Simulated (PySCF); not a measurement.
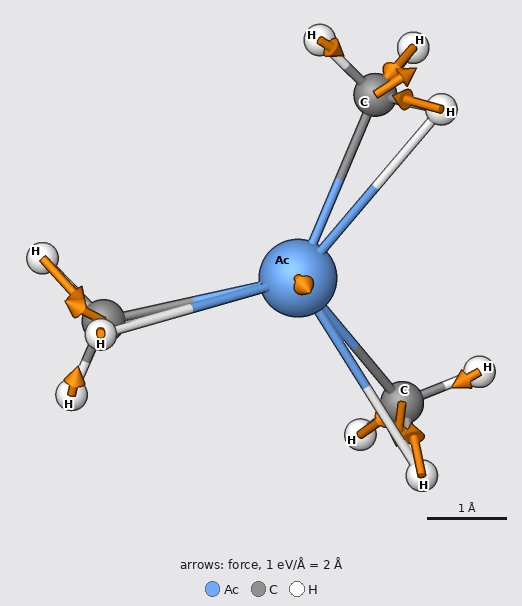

Starting geometry of C3H9Ac with the computed forces as orange arrows. Style: ball-and-stick. Shown from a free direction.

The start is a saddle point found before, displaced along its imaginary mode.

Level of theory: PySCF, RKS PBE, Ac Stuttgart RSC 1997 with ECP60, C def2-SVP, H def2-SVP; non-relativistic Hamiltonian with scalar-relativistic core potentials; density fitting. Set-up: symmetry kept (C3).

Question: What follows when this structure is relaxed?

Answer: It isn't relaxed: the largest force vector, on H atoms, is 0.43 eV/Å. The final displacements have little in common with the starting forces (cosine between the two patterns 0.27). The Ac atom moves most after the best rigid fit: 1.18 Å. By element the largest moves are Ac 1.18 Å, H 0.90 Å, C 0.39 Å. Some distances before and after: Ac–C 2.608 → 2.550 Å, Ac–H 3.128 → 3.177 Å, C–H 1.136 → 1.116 Å. Among the angles between lasting bonds that change: C–Ac–C 119.7° → 98.2°, Ac–C–H 106.6° → 114.3°, Ac–C–H 117.9° → 111.1°. The energy falls by 0.429 eV in 17 geometry steps. Largest force component: 0.37 eV/Å at the start, 0.011 eV/Å at the end. Cost: 2.6 min on 4 threads of Arm Neoverse V1 (shared host), peak memory 3.2 GiB.
